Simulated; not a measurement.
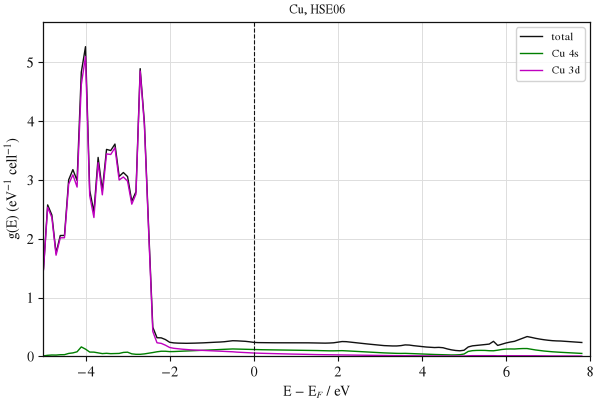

Density of states. Energies are counted from the Fermi level. The partial curves are projected on Löwdin-orthogonalised atomic shells; they sum to less than the total at higher energies, where shells without a projector contribute.

System: Cu, space group Fm-3m, 1 atom in the cell, fcc type.

Space group Fm-3m (No. 225). a = 3.636 Å, b = 3.636 Å, c = 3.636 Å, α = 90.00°, β = 90.00°, γ = 90.00°
```json
{"atom": "Cu", "site": "4a", "symmetry": "m-3m", "x": "0.0000", "y": "0.0000", "z": "0.0000"}
```

Method: DFT HSE06, scalar-relativistic, plane waves, PAW, no spin polarisation, 10×10×10 k mesh, 420 eV cutoff, Gaussian smearing of 0.05 eV.

Q: Metal or insulator, and how many states lie at the Fermi level?

A: It is a metal. The density of states at the Fermi level is about 0.24 per eV and cell (mean within 0.25 eV).

Q: What carries the states at the Fermi level?

A: By projected weight, the states within 0.3 eV of the Fermi level are Cu 4s (65 %) and Cu 3d (35 %); the projections cover about 70 % of the total there.

Run time: the HSE06 single point behind this took 2 min of wall time on 4 threads (processor not recorded). The program was a development build.
